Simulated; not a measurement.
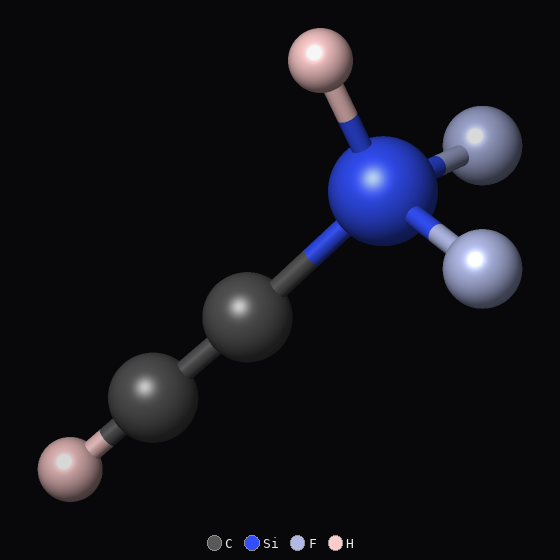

Rendered structure (ball-and-stick style). Every bond is drawn as one stick, whatever its order.

Count the atoms of each element.

C₂H₂F₂Si, 7 atoms: 2 carbon, 2 hydrogen, 2 fluorine and 1 silicon.

How many sets of symmetry-equivalent atoms are there?

6: 1 C, 1 C, 1 Si, 2 F, 1 H, 1 H.

Which point group does it belong to?

Cs.

Describe its rings.

It has no ring.

More results for the same structure follow; atom numbers are the same in all pictures, views and colours differ. Computed geometry: PBE0-D4/def2-TZVP optimisation.

**Geometry**

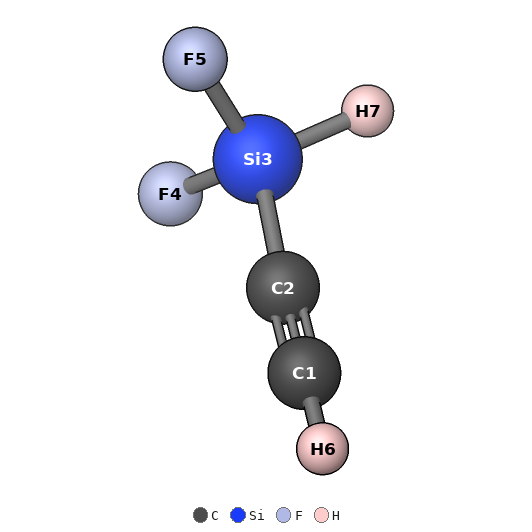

The atoms are numbered.

Estimate the angles C2–C1–H6, C1–C2–Si3, C2–Si3–F4, C2–Si3–H7, F4–Si3–F5, F4–Si3–H7.

```tsv
angle	degrees
C2–C1–H6	179.6
C1–C2–Si3	177.5
C2–Si3–F4	109.1
C2–Si3–H7	112.9
F4–Si3–F5	107.6
F4–Si3–H7	109.0
```

**Charges**

The questions are on Mulliken charges. Method: RKS r2SCAN-D4/def2-TZVPP.

Give the Mulliken charges atom by atom.

| atom | value (e) |
| --- | --- |
| C1 | −0.05 |
| C2 | −0.34 |
| Si3 | 0.86 |
| F4 | −0.30 |
| F5 | −0.30 |
| H6 | 0.22 |
| H7 | −0.09 |

**Vibrations**

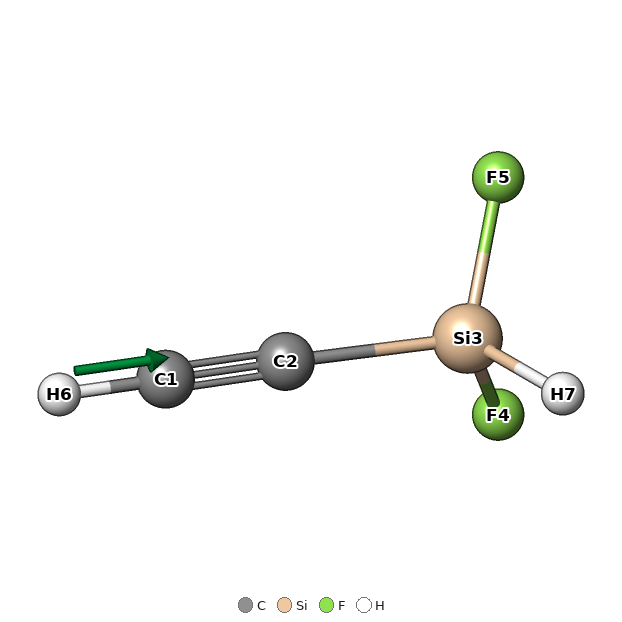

The arrows show one normal mode. Harmonic vibrations computed with RKS PBE0-D4/def2-TZVP at a stationary point of the same level.

What kind of motion is it?

Mostly C–H stretching.

Estimate its harmonic wavenumber.

3462 cm⁻¹; it is mode 15 of 15 counted from the lowest.

**Dipole moment**

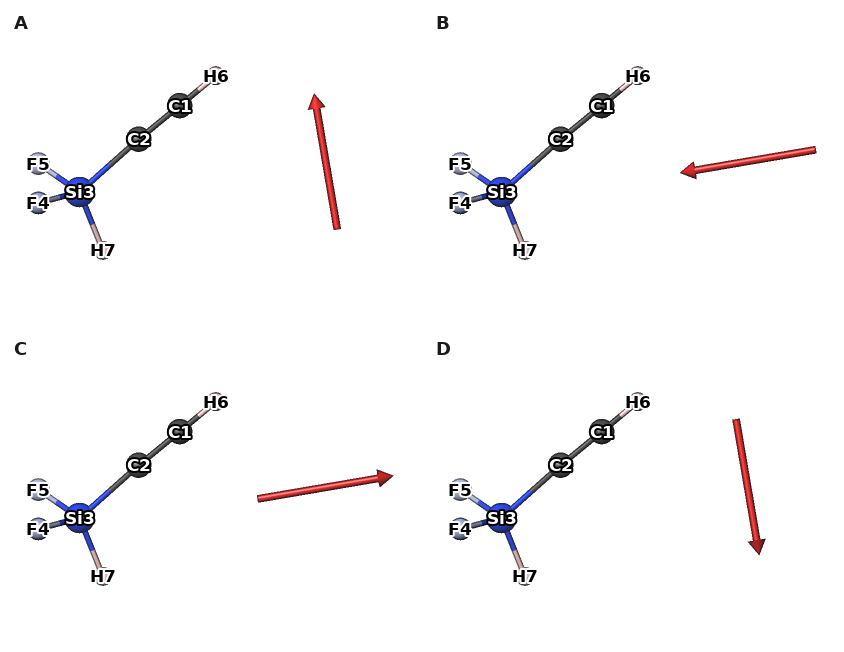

The same molecule four times, each with an arrow. Properties computed with RKS PBE-D4/def2-TZVPP.

Which arrow points along the dipole moment, from the negative to the positive end?

C. The dipole moment is 2.07 D; it points from the side of F4, F5 to the side of H6 (the outermost atoms at the two ends).

Mulliken values depend strongly on the basis set and can even reverse the polarity of a bond.

Wall time of the runs with 7 atoms in the input: PBE-D4/def2-TZVPP single point, 2.5 s; r2SCAN-D4/def2-TZVPP single point, 4.7 s; PBE0-D4/def2-TZVP relaxation, 23 s; PBE0-D4/def2-TZVP vibrational analysis, 67 s. They ran on 2 threads (processor not recorded). The times give a sense of scale, and aren't a controlled comparison. The program was a development build.
